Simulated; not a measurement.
System: RaSi₂, space group I4/mmm (No. 139) (cell built by us, not taken from a database).

Starting cell:
```
Ra Si
1.0
    -1.75855    1.75855    5.90476
     1.75855   -1.75855    5.90476
     1.75855    1.75855   -5.90476
Ra Si
1 2
Direct
  0.00000 0.00000 0.00000
  0.28636 0.28636 0.00000
  0.71364 0.71364 0.00000
```

Input of one of the runs behind the figure:
```
crystal:
  lattice:
    - [-1.7585491782, 1.7585491782, 5.9047635168]
    - [1.7585491782, -1.7585491782, 5.9047635168]
    - [1.7585491782, 1.7585491782, -5.9047635168]
  atoms:
    - { symbol: Ra, position: [0.0, 0.0, 0.0] }
    - { symbol: Si, position: [0.2863602213, 0.2863602213, 0.0] }
    - { symbol: Si, position: [0.7136397787, 0.7136397787, 0.0] }
basis:
  ecutwfc: 600
  ecutrho_ratio: 5
kpoints:
  mp_grid: { grid: [12, 12, 12] }
  band_path:
    path:
      - [[0.0, 0.0, 0.0], [0.0, 0.0, 0.5], [0.25, 0.25, 0.25], [0.0, 0.5, 0.0], [0.0, 0.0, 0.0], [0.5, 0.5, -0.5], [0.272174, 0.727826, -0.272174]]
      - [[-0.272174, 0.272174, 0.272174], [0.0, 0.0, 0.0]]
      - [[0.0, 0.0, 0.5], [-0.044348, 0.044348, 0.5]]
      - [[0.5, 0.5, -0.044348], [0.5, 0.5, -0.5]]
    npoints: 14
hamiltonian:
  xc: pbesol
scf:
  occupations: { method: gaussian, width: 0.05 }
  n_extra_bands: 12
output:
  forces: true
  stress: true
  eigenvalues: true
  populations: true
  dos: { projected: true, de: 0.02, nscf_kmesh: { grid: [18, 18, 18] } }
  bader: false
  write_density: true
  write_potential: true
  elf: true
  volumetric_format: npy
```

Command:
```bash
dft run input.yaml --threads 4 --pin off --max-ram 4096MiB --backend cpu --events-out ev --progress --plain --runs-dir out
```

How it was computed, with an electronic-structure code: plane-wave density functional theory, PAW datasets, Gaussian smearing 0.05 eV: equation of state, the given cell scaled in volume with shape and atoms relaxed at each volume (as far as symmetry leaves them free); third-order Birch-Murnaghan fit. Level: PBEsol, no spin polarisation.

PAW set soft_2; wave cutoff 600 eV; k mesh 12×12×12.

V(given) is 24.35 Å³/atom.

What does the calculation give for the energy above the given cell and pressure against V/V(given)? The V/V(given) takes the values 0.96, 0.98, 1.00, 1.02, 1.04.

A third-order Birch–Murnaghan fit gives V0 = 24.34 Å³/atom, B0 = 58.3 GPa and B′ = 4.4. The energy above the given cell is 7.50 meV/atom at V/V(given) 0.96 and 6.72 meV/atom at 1.04; the lowest computed point is at V/V(given) 1.00 (0.00 meV/atom). The pressure falls from 2.573 GPa at V/V(given) 0.96 to −2.111 GPa at 1.04, and changes sign near 1.00. The solid is metallic at every point.

| V/V(given) | energy above the given cell (meV/atom) | pressure (GPa) |
| --- | --- | --- |
| 0.96 | 7.50 | 2.573 |
| 0.98 | 1.77 | 1.206 |
| 1.00 | 0.00 | −0.015 |
| 1.02 | 1.76 | −1.124 |
| 1.04 | 6.72 | −2.111 |

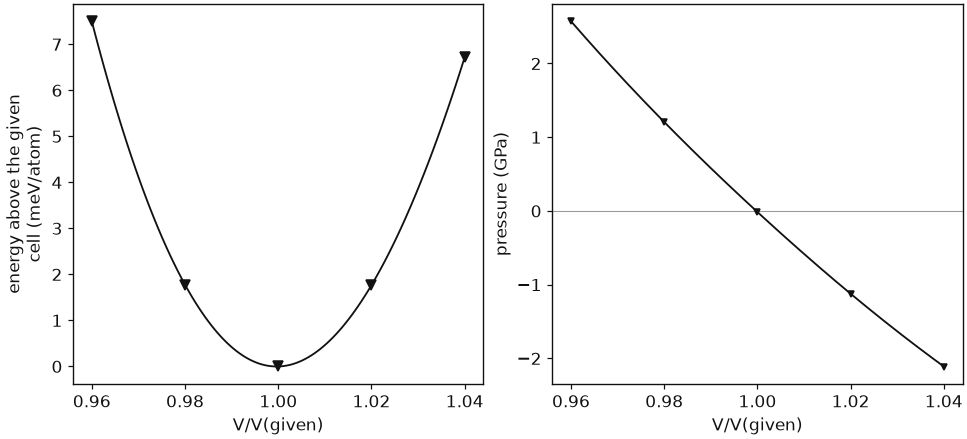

Wall time of the runs with 3 atoms in the input, where recorded: PBEsol fixed-volume relaxation (4 runs), 48 to 54 s each; PBEsol single point, 52 s. They ran on 4 threads of Arm Neoverse N1. This isn't a like-for-like benchmark. The hosts were shared, so the times are rough. The program was a development build.
